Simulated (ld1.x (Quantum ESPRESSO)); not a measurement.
# A PAW potential for Hg, from input to tests

Do these settings give a usable potential? It is generated, then checked for transferability, scattering, ghosts and hardness.

The numbers are computed with ld1.x (Quantum ESPRESSO) 7.5 (PBE, scalar-relativistic, spin-unpolarised reference atom).

## (1) The design

The settings as typed:

| Quantity | Value |
| --- | --- |
| element | mercury (Hg, Z = 80) |
| type | PAW |
| frozen core | [Kr] 4d10 4f14 5s2 |
| valence charge | 18 |
| reference configuration | 5p6 5d10 6s2 6p0 |
| partial waves | 6s (bound): rcut 2.25, rcutus 2.45 bohr; 6s channel at 4.7 Ry: rcut 2.25, rcutus 2.45 bohr; 5p (bound): rcut 1.60, rcutus 1.75 bohr; 6p (bound, empty): rcut 1.60, rcutus 1.75 bohr; 5d (bound): rcut 1.95, rcutus 2.15 bohr; 5d channel at -0.1 Ry: rcut 1.95, rcutus 2.15 bohr |
| local potential | all-electron potential smoothed inside 1.50 bohr (lloc = -1) |
| core correction | a·sin(br)/r model core inside 1.20 bohr |
| augmentation charge | BESSEL, radius 1.45 bohr |

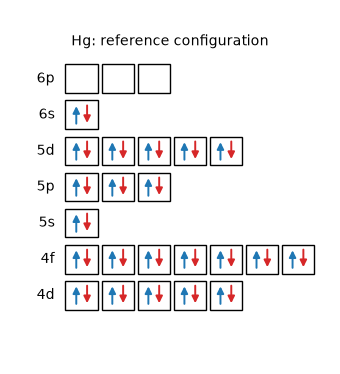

The outer shells as boxes. The arrows follow Hund's rule for the drawing; the calculation itself is spin-unpolarised.

## (2) The generation run

The input, Hg.in:

```
 &input
   title='Hg', zed=80., rel=1, dft='PBE', iswitch=3,
   config='[Xe] 4f14 5d10 6s2 6p0',
   nld=3, rlderiv=2.65, eminld=-7.0, emaxld=5.0, deld=0.02
 /
 &inputp
   pseudotype=3, lpaw=.true., tm=.true., lloc=-1, rcloc=1.50,
   nlcc=.true., rcore=1.20,
   which_augfun='BESSEL', rmatch_augfun=1.45,
   file_pseudopw='Hg.UPF', file_wfcaegen='ae.wfc', file_wfcncgen='nc.wfc', file_beta='beta', file_chi='chi', file_wfcusgen='us.wfc'
 /
6
6S  1  0   2.00   0.00  2.25  2.45  0.0
6S  1  0   0.00   4.70  2.25  2.45  0.0
5P  2  1   6.00   0.00  1.60  1.75  0.0
6P  3  1   0.00   0.00  1.60  1.75  0.0
5D  3  2  10.00   0.00  1.95  2.15  0.0
5D  3  2   0.00  -0.10  1.95  2.15  0.0
 &test
   configts(1)='5p6 5d10 6s2 6p0'
 /
```

On the command line:

```console
$ ld1.x < Hg.in > Hg.out
```

The output, Hg.out (without the banner and most projector matrices):

```text
     Program LD1 v.7.5
     --------------------------- All-electron run ----------------------------

     Hg
     scalar relativistic calculation

     atomic number is 80.00
     dft =PBE   lsd =0 sic =0 latt =0  beta=0.20 tr2=1.0E-14
     Exchange-correlation= PBE
                           (   1   4   3   4   0   0   0)
     mesh =1279 r(mesh) =  98.78773 a.u. xmin = -7.00 dx = 0.01250
     1 Ry =  13.60569312 eV, c = 137.03599908

     n l     nl                  e(Ry)          e(Ha)          e(eV)
     1 0     1S 1( 2.00)     -6114.2189     -3057.1094    -83188.1858
     2 0     2S 1( 2.00)     -1083.6157      -541.8078    -14743.3425
     2 1     2P 1( 6.00)      -934.2430      -467.1215    -12711.0234
     3 0     3S 1( 2.00)      -257.1447      -128.5723     -3498.6314
     3 1     3P 1( 6.00)      -213.9981      -106.9990     -2911.5919
     4 0     4S 1( 2.00)       -56.5392       -28.2696      -769.2548
     4 1     4P 1( 6.00)       -42.3970       -21.1985      -576.8407
     3 2     3D 1(10.00)      -168.6586       -84.3293     -2294.7168
     5 0     5S 1( 2.00)        -8.6862        -4.3431      -118.1816
     5 1     5P 1( 6.00)        -4.8888        -2.4444       -66.5152
     4 2     4D 1(10.00)       -25.6322       -12.8161      -348.7442
     4 3     4F 1(14.00)        -7.0476        -3.5238       -95.8877
     5 2     5D 1(10.00)        -0.7247        -0.3624        -9.8601
     6 0     6S 1( 2.00)        -0.5010        -0.2505        -6.8165
     6 1     6P 1( 0.00)        -0.0769        -0.0384        -1.0459

     final scf error:  8.0E-15 reached in  36 iterations

     Etot =  -39245.432733 Ry,  -19622.716367 Ha, -533961.314250 eV

     Ekin =   44069.436886 Ry,   22034.718443 Ha,  599595.234369 eV
     Encl =  -97785.010459 Ry,  -48892.505229 Ha,-1330432.844334 eV
     Eh   =   15210.777881 Ry,    7605.388940 Ha,  206953.176010 eV
     Exc  =    -740.637041 Ry,    -370.318520 Ha,  -10076.880295 eV

     normalization and overlap integrals

     s(1S/1S) =  1.000000  <r> =   0.0166  <r2> =    0.0004  r(max) =   0.0102
     s(2S/2S) =  1.000000  <r> =   0.0699  <r2> =    0.0058  r(max) =   0.0589
     s(2P/2P) =  1.000000  <r> =   0.0633  <r2> =    0.0049  r(max) =   0.0488
     s(3S/3S) =  1.000000  <r> =   0.1806  <r2> =    0.0373  r(max) =   0.1662
     s(3P/3P) =  1.000000  <r> =   0.1821  <r2> =    0.0385  r(max) =   0.1662
     s(4S/4S) =  1.000000  <r> =   0.3992  <r2> =    0.1798  r(max) =   0.3746
     s(4P/4P) =  1.000000  <r> =   0.4254  <r2> =    0.2057  r(max) =   0.3938
     s(3D/3D) =  1.000000  <r> =   0.1650  <r2> =    0.0319  r(max) =   0.1361
     s(5S/5S) =  1.000000  <r> =   0.9014  <r2> =    0.9114  r(max) =   0.8232
     s(5P/5P) =  1.000000  <r> =   1.0396  <r2> =    1.2223  r(max) =   0.9328
     s(4D/4D) =  1.000000  <r> =   0.4489  <r2> =    0.2327  r(max) =   0.4037
     s(4F/4F) =  1.000000  <r> =   0.4825  <r2> =    0.2810  r(max) =   0.3653
     s(5D/5D) =  1.000000  <r> =   1.4992  <r2> =    2.6878  r(max) =   1.1682
     s(6S/6S) =  1.000000  <r> =   2.6974  <r2> =    8.3850  r(max) =   2.2100
     s(6P/6P) =  1.000000  <r> =   4.5917  <r2> =   25.5296  r(max) =   3.3383

     ------------------------ End of All-electron run ------------------------

     --------------------- Generating PAW atomic setup --------------------

      Generating local potential from pseudized AE potential:
      Matching radius rcloc =   1.5000

      Local pseudo, rcloc= 1.481 Estimated cut-off energy=    11.65 Ry

      Computing core charge for nlcc:

       r > 1.21 : true rho core
       r < 1.21 : rho core = a sin(br)/r    a=   4.22  b=   2.26

      Integrated core pseudo-charge :   2.81
      Wfc-us  6S rcutus= 2.442  Estimated cut-off energy=     7.72 Ry
      Wfc-us  6S rcutus= 2.442  Estimated cut-off energy=    18.31 Ry
      Wfc-us  5P rcutus= 1.765  Estimated cut-off energy=    28.02 Ry
      Wfc-us  6P rcutus= 1.765  Estimated cut-off energy=    51.98 Ry
      Wfc-us  5D rcutus= 2.155  Estimated cut-off energy=    25.53 Ry
      Wfc-us  5D rcutus= 2.155  Estimated cut-off energy=    33.72 Ry

     Required augmentation: BESSEL   radius:    1.450000
     Suggested rho cutoff for augmentation:  46.39 Ry

     Estimated PAW energy = -942.024217 Ryd

     The PAW screened D coefficients
     2.52666     1.23056     0.00000     0.00000     0.00000     0.00000
     1.23056     1.15746     0.00000     0.00000     0.00000     0.00000
     0.00000     0.00000    -0.10419     1.59877     0.00000     0.00000
     0.00000     0.00000     1.59877     0.66128     0.00000     0.00000
     0.00000     0.00000     0.00000     0.00000    -0.39454    -0.14288
     0.00000     0.00000     0.00000     0.00000    -0.14288    -0.04114

     The PAW descreened D coefficients (US)
    -1.47602    -0.13528     0.00000     0.00000     0.00000     0.00000
    -0.13528     1.54746     0.00000     0.00000     0.00000     0.00000
     0.00000     0.00000     4.40340    -0.77974     0.00000     0.00000
     0.00000     0.00000    -0.77974    -1.15707     0.00000     0.00000
     0.00000     0.00000     0.00000     0.00000     6.12378     3.55363
     0.00000     0.00000     0.00000     0.00000     3.55363     2.05065

     ------------------- End of pseudopotential generation -------------------

     [... the all-electron block is printed once more ...]


     Computing logarithmic derivative in   2.64916
     Computing logarithmic derivative in   2.64916
     Computing the partial wave expansion
     R is outside the sphere for l=    0 j= 0.00
     R is outside the sphere for l=    0 j= 0.00
     R is outside the sphere for l=    1 j= 0.00
     R is outside the sphere for l=    1 j= 0.00
     R is outside the sphere for l=    2 j= 0.00
     R is outside the sphere for l=    2 j= 0.00

     ---------------------- Testing the pseudopotential ----------------------

     Hg
     scalar relativistic calculation

     atomic number is 80.00   valence charge is 18.00
     dft = SLA  PW   PBX  PBC   lsd =0 sic =0 latt =0  beta=0.20 tr2=1.0E-14
     mesh =1279 r(mesh) =  98.78773 xmin = -7.00 dx = 0.01250

     n l     nl             e AE (Ry)        e PS (Ry)    De AE-PS (Ry)
     2 1     5P   1( 6.00)       -4.88878       -4.88878       -0.00000
     3 2     5D   1(10.00)       -0.72470       -0.72471        0.00000
     1 0     6S   1( 2.00)       -0.50100       -0.50100        0.00000
     3 1     6P   1( 0.00)       -0.07687       -0.07687       -0.00000

     eps = 2.9E-16  iter =  4

     Etot =  -39245.432733 Ry,  -19622.716367 Ha, -533961.314250 eV
     Etotps =  -942.024218 Ry,    -471.012109 Ha,  -12816.892426 eV

     Ekin =     412.493196 Ry,     206.246598 Ha,    5612.255838 eV
     Encl =    -817.878443 Ry,    -408.939222 Ha,  -11127.803109 eV
     Ehrt =     203.998071 Ry,     101.999035 Ha,    2775.535146 eV
     Ecxc =    -740.637041 Ry,    -370.318521 Ha,  -10076.880301 eV
     (Ecc =      -3.255541 Ry,      -1.627771 Ha,     -44.293899 eV)

     ---------------------- End of pseudopotential test ----------------------
```

It took 3.3 s on 1 thread of Intel Xeon 6975P-C, shared host. This counts the later configuration tests of the new file too.

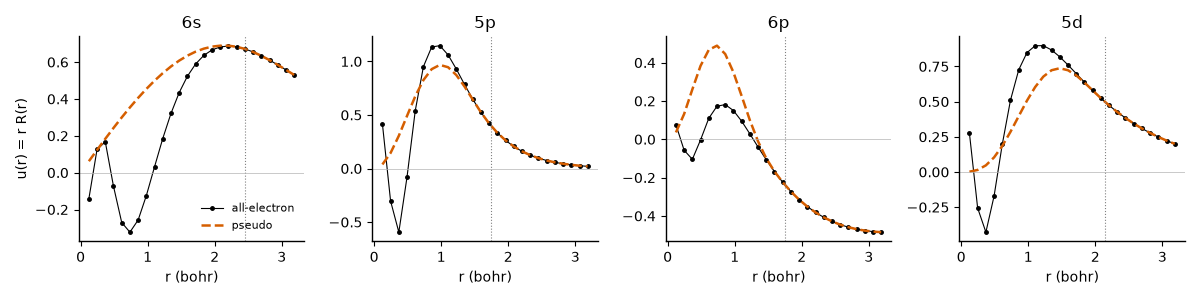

All-electron and pseudo partial waves (6s, 5p, 6p, 5d), with the matching radii dotted. The curves join 26 sampled radii, too few to resolve the innermost nodes.

(Continued in part 2 of 2.)
